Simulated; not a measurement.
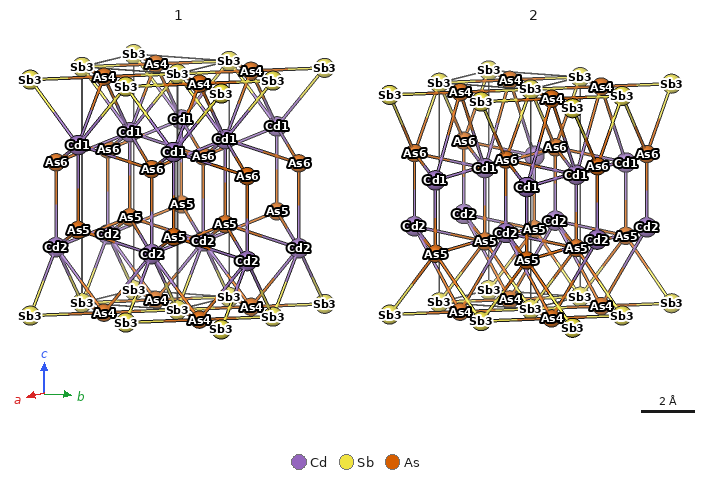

Two geometries of solid Cd₂SbAs₃ (built on the Hf2CuSb3-115 type type), drawn at one scale. One is the start of a relaxation, the other its converged end. The picture is a ball-and-stick view of the cell of the calculation, repeated 2 × 2 × 1 with one cell outlined, seen from a free direction.

All numbers below come from an electronic-structure code, DFT, PBEsol, plane waves, PAW. (plane-wave cutoff 420 eV; k-point mesh 6 × 6 × 2; occupations fermi dirac; smearing width 0.03 eV; no spin polarisation; cell and atoms relaxed; force threshold 0.01 eV/Å; at most 120 steps)

> Which geometry has the lower energy?

Structure 2 is the relaxed one. Over 14 accepted moves (17 points after the start) the energy falls by 1.526 eV per cell of the calculation. Largest force component: 0.97 eV/Å at the start, 0.004 eV/Å at the end. The pressure goes from −7.18 to −0.01 GPa. The line search rejected the trial steps at points 2, 11 of the run. At 1 point the geometry stayed and the basis and grid were re-selected for the new cell (energy shift of 4.1 meV per cell of the calculation at most each time). The largest moves relative to the cell, 0.94 Å, are those of Cd1 and Cd2. Cd2 goes along +c. Largest moves by element: Cd 0.94 Å, As 0.72 Å. Sb stays in place. The volume changes by −14.6 %, with a = b 4.131 → 3.957 Å (−4.2 %), c 9.062 → 8.432 Å (−7.0 %). Near-neighbour distances that change, for instance: Sb3–As5 3.995 → 3.160 Å, As4–As5 3.995 → 3.160 Å, Cd1–As4 3.152 → 3.723 Å, Cd1–Sb3 3.152 → 3.723 Å. Bond angles that change, for instance: As5–Cd2–As6 70.4° → 103.9°, Cd1–As6–Cd2 109.6° → 76.1°, Cd1–As6–Cd1 140.8° → 152.3°. The space group stays P-4m2 (No. 115).

The PBEsol relaxation behind this (6 atoms in its input) needed 92 s (wall time) on 2 threads of Intel Xeon Platinum 8488C (Sapphire Rapids), with a peak memory of 0.54 GiB. Launch command: `dft run input.yaml --threads 2 --pin off --max-ram 2211MiB --backend cpu --events-out ev --progress --plain --runs-dir out`. The host was shared with other jobs. The program was a development build.
